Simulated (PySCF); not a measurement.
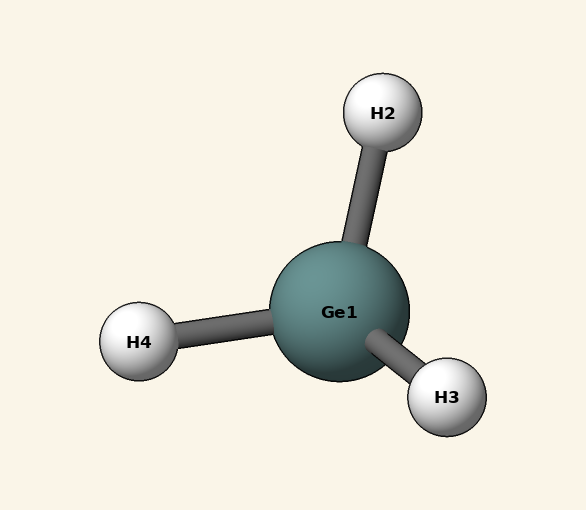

The questions are on Mulliken spin populations. State: neutral, doublet. The computed structure is the end point of a PBE0/def2-TZVP optimisation. Method: UKS-based PBE0, Ge def2-TZVP, H def2-TZVP; non-relativistic; density fitting (PySCF 2.14.0).

List the Mulliken spin populations.

```
atom  value (e)
 Ge1       0.95
  H2       0.02
  H3       0.02
  H4       0.02
```

Mulliken values depend strongly on the basis set.

Cost: the PySCF run behind this (4 atoms in its input) needed 13 s of wall time on 2 threads of Arm Neoverse V2. The host was shared, so the time is rough.
